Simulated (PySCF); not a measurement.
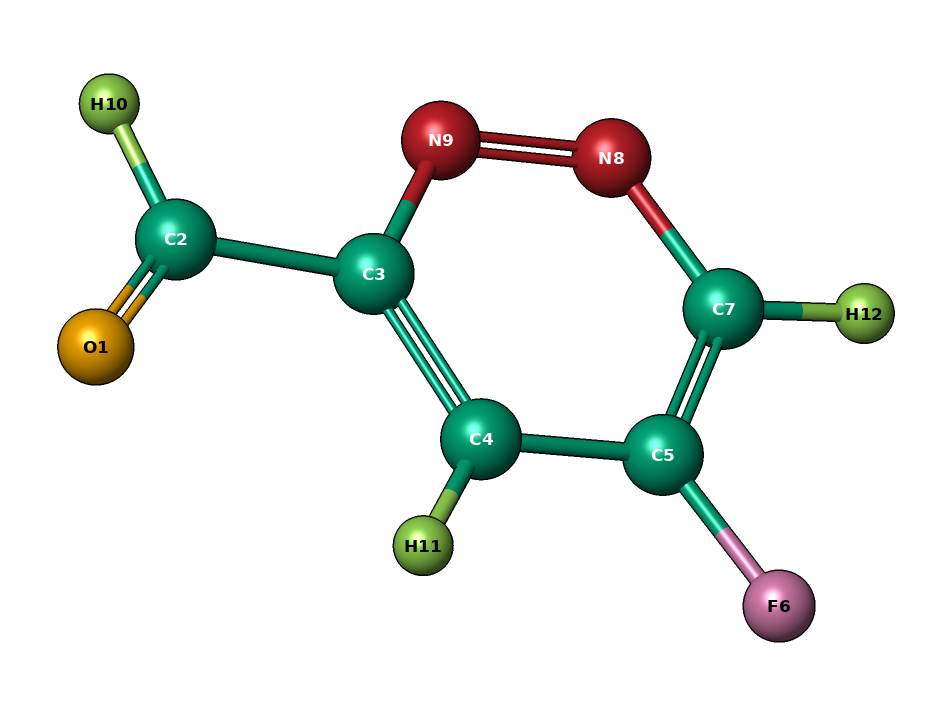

Computed geometry: GFN2-xTB optimisation. No frequency run is at hand to confirm it as a minimum. Properties computed with B3LYP/pcJ-1 indirect spin-spin coupling, non-relativistic, gas phase (PySCF 2.14.0). Isotopes: 13C, 19F, 1H, 15N, 17O.

Give the spin–spin coupling constants of these pairs, with the number of bonds between them: C5/F6, C4/F6, F6/C7, C3/F6, F6/H12, F6/H11, F6/N8.

```csv
pair,bonds apart,J (Hz)
"C5, F6",1,−356.4
"C4, F6",2,6.7
"F6, C7",2,4.8
"C3, F6",3,−2.2
"F6, H12",3,−1.2
"F6, H11",3,9.8
"F6, N8",3,2.8
```

Density functionals are unreliable for couplings to fluorine, so those rows may be far off.

Run time: the B3LYP/pcJ-1 indirect spin-spin coupling run behind this (12 atoms in its input) took 1.8 min of wall time on one thread (processor not recorded).
